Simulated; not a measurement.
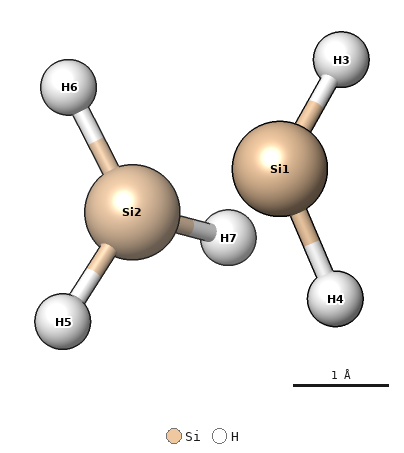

*The input geometry (ball-and-stick view, seen at a tilt; atoms are numbered from 1 in the order of the input).*

## Single-point calculation, with input and output: Si2H5 (charge +1)

Si2H5, charge +1, multiplicity 3, computed with UKS LDA/def2-TZVPP.

The geometry comes from this level: PBE0-D4/def2-TZVPP.

**The input**
```yaml
crystal:
  periodic: [false, false, false]
  atoms:
    - { symbol: Si, position_ang: [1.38802077, -0.02309559, 0.41322253] }
    - { symbol: Si, position_ang: [-1.2209916, 0.11354078, -0.16337527] }
    - { symbol: H, position_ang: [1.71496787, 0.80598532, -0.78121287] }
    - { symbol: H, position_ang: [1.35285972, -1.50944426, 0.31098759] }
    - { symbol: H, position_ang: [-1.69176699, -0.68409168, 0.98675087] }
    - { symbol: H, position_ang: [-1.33651949, 1.58344868, -0.08167624] }
    - { symbol: H, position_ang: [-1.25378027, -0.51058324, -1.49889661] }
magnetization:
  spin_polarized: true
  initial_magnetization: 2
total_charge: 1
basis:
  gaussian: { orbitals: def2-TZVPP }
hamiltonian:
  xc: lda
```

Run as:
```bash
dft run input.yaml --threads 4 --pin off --max-ram 10240MiB --backend cpu --events-out ev --progress --plain --runs-dir out
```

**The program's output**
```
Engine: dft, x86_64-unknown-linux-gnu
Functional definition: SPW92
  exchange = slater_x
  correlation = pw_c
871 factors; their error is unknown
mean field evaluation 1: about -15759.0989 eV, gradient 1.6e1 eV
mean field evaluation 2: about -15759.7149 eV, gradient 1.4e1 eV
mean field evaluation 4: about -15761.0411 eV, gradient 7.3e-1 eV
mean field evaluation 8: about -15761.0107 eV, gradient 1.2e-1 eV
mean field evaluation 16: about -15761.0107 eV, gradient 2.0e-5 eV
mean field -15761.01073491 eV, -579.2064613113 hartree, gradient 2.0e-5 eV, S^2 2.001761; 0 other end points of the search recorded, 0 dependent functions left out
reference -15761.01077729 eV, -579.2064628686 hartree; 17, 15 occupied and 137, 139 virtual orbitals, 871 factors
Total energy: -15761.01077729 eV, -579.2064628686 hartree
```

**Key numbers**

| quantity | value |
| --- | --- |
| outcome | converged |
| total energy | −15761.0108 eV |
| ⟨S²⟩ | 2.002 |
| SCF solution under orbital rotations | stable |
| hardware | 4 threads of AMD EPYC 7571, 32 GiB of memory available, shared host |
| wall time | 1.8 s (CPU time 5.5 s) |
| peak memory | 0.19 GiB |
